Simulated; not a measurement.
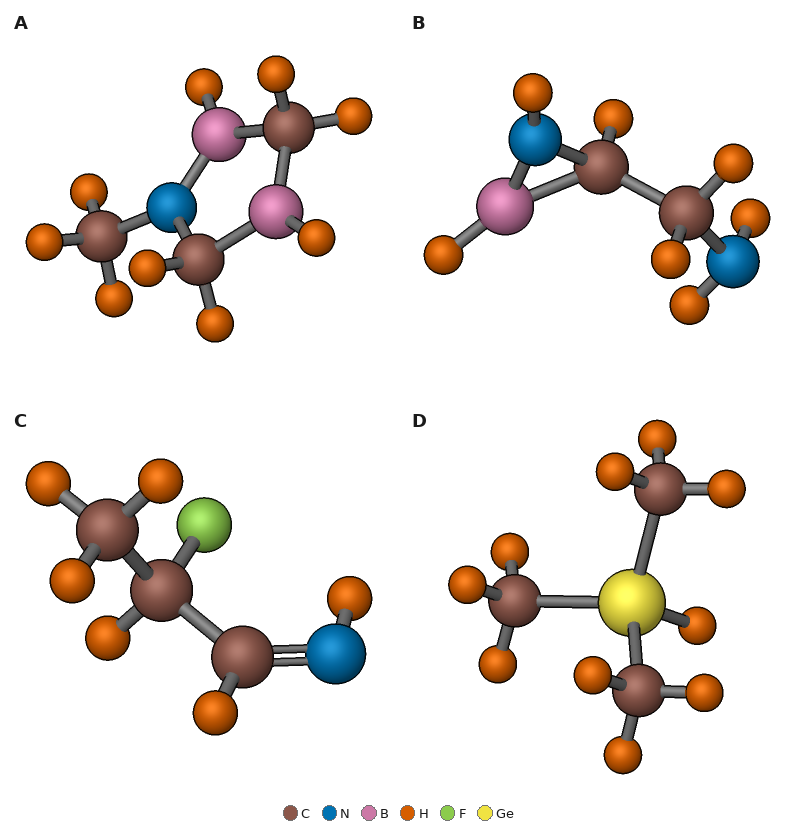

The picture comes from a calculation with the program.

> Match each picture to its SMILES.
(1) CN1BCBC1
(2) [CH3][GeH]([CH3])[CH3]
(3) NC[C@H]1BN1
(4) [H]/N=C\[C@@H](C)F

A is (1), B is (3), C is (4), D is (2).

Timing: 4 timed runs behind this (inputs of 11 to 15 atoms) needed 4.5 to 65 s of wall time each, on 4 threads of various Arm Neoverse and Intel Xeon processors. The hosts were shared, so the times are rough. The program was a development build.
